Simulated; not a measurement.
A series of calculations on C₅H₁₂BN

### Relaxation

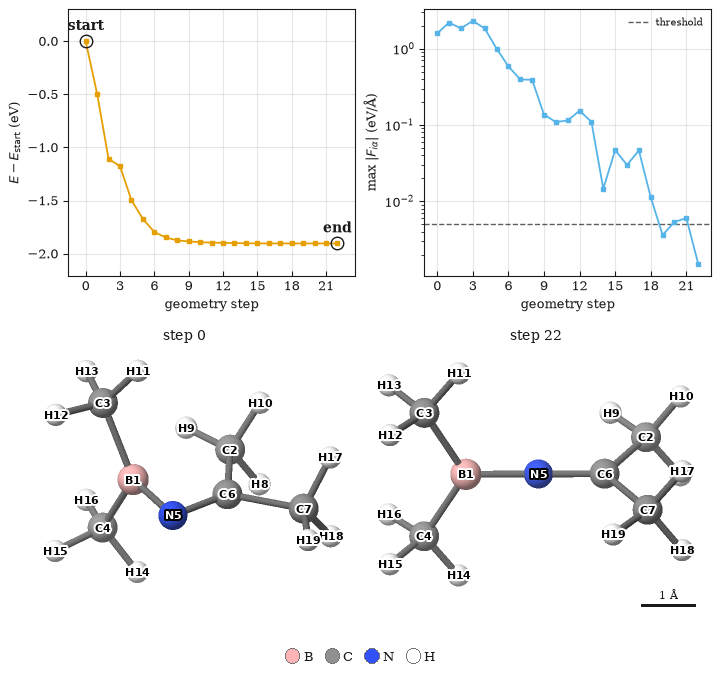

First and last geometry of a relaxation of C₅H₁₂BN (started from a transition state, displaced along its imaginary mode), with the history of the run. A ball-and-stick model, seen at a tilt.

The calculation used RKS PBE0-D4/def2-TZVP. Settings: force threshold 0.005 eV/Å; at most 200 steps.

> Read the history and describe the run.

It converged. Over 22 geometry steps the energy falls by 1.904 eV. Largest force component: 1.6 eV/Å at the start, 0.0015 eV/Å at the end. The largest moves after the best rigid fit, 1.49 Å, are those of N5 and H9. By element the largest moves are N 1.49 Å, H 1.48 Å, C 1.30 Å, B 0.39 Å. Some distances before and after: B1–C2 2.112 → 3.640 Å, B1–C6 1.849 → 2.612 Å, B1–N5 1.468 → 1.367 Å, C2–C6 1.571 → 1.504 Å. Bond angles that change, for instance: B1–N5–C6 84.5° → 179.9°, C6–C2–H9 130.8° → 110.8°, C2–C6–C7 107.6° → 116.0°. Among other motions, torsion angles change about B1–C3 by about 30°, B1–C4 by about 30°.

### Relaxation

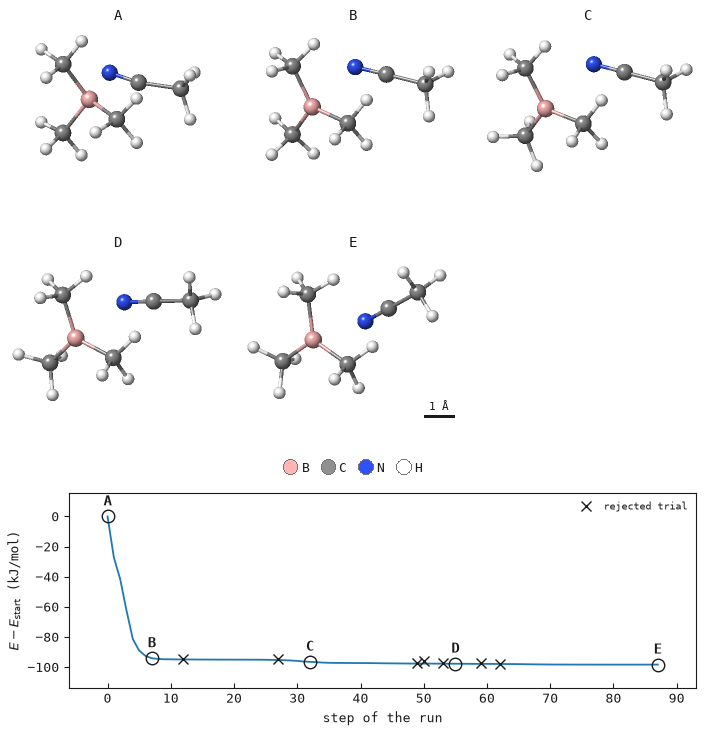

Frames of a relaxation of C5H12BN (started from a transition state, displaced along its imaginary mode), marked on the history of the run. Style: ball-and-stick. Shown at a tilt.

Theory: RKS PBE0-D4/def2-TZVP.

The input:
```yaml
crystal:
  periodic: [false, false, false]
  atoms:
    - {symbol: B, position_ang: [-0.319368, 0.290480, 0.435510]}
    - {symbol: C, position_ang: [-0.575889, -1.108807, -0.199590]}
    - {symbol: C, position_ang: [-1.568257, 1.294531, 0.107401]}
    - {symbol: C, position_ang: [0.009913, 0.133081, 2.029955]}
    - {symbol: N, position_ang: [1.081199, 1.323478, -0.087070]}
    - {symbol: C, position_ang: [1.240308, 0.404797, -0.772269]}
    - {symbol: C, position_ang: [1.785076, -0.524174, -1.776877]}
    - {symbol: H, position_ang: [0.240169, -1.851219, -0.051366]}
    - {symbol: H, position_ang: [-1.472923, -1.446451, 0.324579]}
    - {symbol: H, position_ang: [-0.768915, -1.102318, -1.295971]}
    - {symbol: H, position_ang: [-1.727651, 1.421974, -0.968700]}
    - {symbol: H, position_ang: [-1.521572, 2.294266, 0.552928]}
    - {symbol: H, position_ang: [-2.481431, 0.823312, 0.497858]}
    - {symbol: H, position_ang: [0.886813, -0.497466, 2.212161]}
    - {symbol: H, position_ang: [0.150478, 1.061694, 2.594001]}
    - {symbol: H, position_ang: [-0.841316, -0.386235, 2.492953]}
    - {symbol: H, position_ang: [1.118373, -0.708266, -2.616279]}
    - {symbol: H, position_ang: [2.116273, -1.476624, -1.366442]}
    - {symbol: H, position_ang: [2.648820, 0.053847, -2.112881]}
basis:
  gaussian: {orbitals: def2-TZVP}
hamiltonian: {xc: pbe0, dispersion: d4}
relax: {f_tol: 0.005, max_steps: 200}
```

Run as
```bash
dft run in.yaml --threads 4 --pin off --events-out ev --progress --plain --max-ram 46080MiB --backend cuda --devices 0, --max-vram 37GiB
```

**What happens along the run?**

Over 80 accepted moves (87 points after the start) the energy falls by 98.3 kJ/mol. Largest force component: 2.3 eV/Å at the start, 0.0041 eV/Å at the end. The line search rejected the trial steps at points 12, 27, 49, 50, 53, 59, 62 of the run, counted from 0. The forces were under the threshold at step 47 (counted from 0), but the run went on from there. The largest move after the best rigid fit is that of H11, 1.64 Å. By element the largest moves are H 1.64 Å, N 1.32 Å, C 0.83 Å, B 0.75 Å. Among the contacts that change: B1–N5 1.817 → 3.310 Å, B1–C6 1.976 → 3.415 Å, B1–C3 1.636 → 1.565 Å, C6–C7 1.473 → 1.448 Å. Bond angles that change, for instance: N5–C6–C7 162.9° → 179.7°, B1–C3–H12 116.5° → 105.2°, C2–B1–C4 110.1° → 121.2°. From step 0 to 7: C6 moves most (0.67 Å), energy −94.1 kJ/mol. From step 7 to 32: H atoms move most (0.81 Å), energy −2.35 kJ/mol. From step 32 to 55: H atoms move most (0.75 Å), energy −1.26 kJ/mol. From step 55 to 87: H19 moves most (0.74 Å), energy −0.60 kJ/mol.

```csv
step,"E − E(0), kJ/mol","largest force component, eV/Å",note
0,0.00,2.2793,
1,-27.21,1.0871,
2,-41.58,1.1460,
3,-62.49,1.3832,
4,-81.41,0.6121,
5,-89.01,0.3192,
6,-92.56,0.3022,
7,-94.12,0.1342,
8,-94.56,0.1769,
9,-94.78,0.0964,
10,-94.81,0.0536,
14,-94.95,0.0802,
18,-95.01,0.0266,
22,-95.04,0.0402,
26,-95.18,0.0113,
30,-95.86,0.1944,
34,-96.97,0.1309,
38,-97.24,0.0115,
42,-97.35,0.1359,
46,-97.55,0.0423,
51,-97.64,0.0268,
55,-97.73,0.1432,
59,-97.17,0.8721,rejected
63,-97.94,0.0782,
67,-98.12,0.0448,
71,-98.28,0.0663,
75,-98.31,0.0081,
79,-98.32,0.0136,
83,-98.33,0.0037,
87,-98.33,0.0041,
```

### Reaction

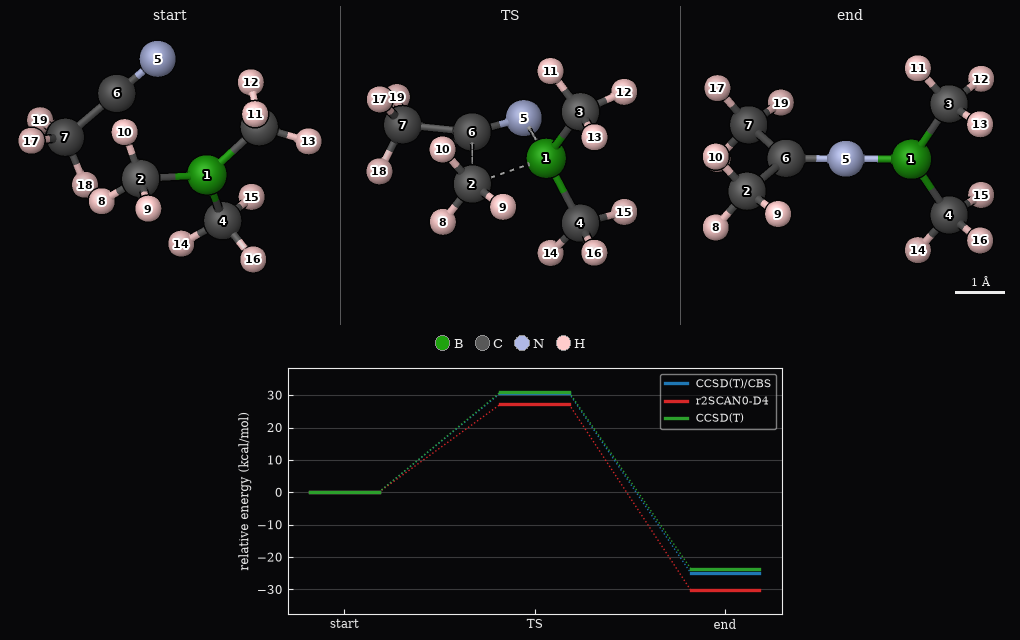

A reaction step of C5H12BN, with its energy diagram. Style: ball-and-stick. Shown from a free direction. Dashed sticks mark bonds that form or break.

Stationary points at PBE0-D4/def2-TZVP, single-point energies with CCSD(T)/CBS, r2SCAN0-D4, CCSD(T) (def2-TZVPP where no basis is named). The energies are electronic, without zero-point or thermal terms, and both ends are the relaxed geometries reached downhill from the saddle, with any fragments still in contact. CCSD(T)/CBS stands for a frozen-core estimate: MP2 correlation extrapolated from def2-TZVPP and def2-QZVPP, CCSD(T) minus MP2 from the smaller set.

### Describe the step and its energetics.

Counted by bonded pieces, the start holds C₂H₃N + C₃H₉B and the end holds C₅H₁₂BN. From the start over the saddle to the end, bonds form: B1–N5 (3.31 → 1.61 → 1.37 Å), C2–C6 (3.56 → 2.00 → 1.50 Å). A bond breaks: B1–C2 (1.57 → 1.83 → 3.64 Å). The saddle has one imaginary mode, 436i cm⁻¹. With CCSD(T)/CBS the barrier is 30.6 kcal/mol from the start and 55.5 kcal/mol from the end, and the end lies 24.9 kcal/mol below the start.

```csv
level,barrier from the start (kcal/mol),barrier from the end (kcal/mol),the end less the start (kcal/mol)
CCSD(T)/CBS,30.6,55.5,−24.9
r2SCAN0-D4,27.2,57.4,−30.2
CCSD(T),31.0,54.5,−23.6
```

Against CCSD(T)/CBS, CCSD(T) comes closest on the barrier from the start (+0.3 kcal/mol) and r2SCAN0-D4 misses most (−3.4 kcal/mol).

Limits of the set-up: the start holds two separate molecules, 2.6 Å apart at their closest, whose relative position is a soft coordinate.

Wall time of the runs with 19 atoms in the input, where recorded: r2SCAN0-D4/def2-TZVPP (3 runs), 2.3 to 4.7 s each; CCSD(T)/def2-TZVPP (3 runs), 14 to 21 s each; PBE0-D4/def2-TZVP (2 runs), 47 s to 2.9 min each; PBE0-D4/def2-TZVP vibrational analysis (2 runs), 2.6 to 4.5 min each. They ran on one NVIDIA H100 GPU, with 4 threads of AMD EPYC 7R13. The times give a sense of scale, and aren't a controlled comparison. The hosts and some GPUs were shared, so the times are rough. The program was a development build.
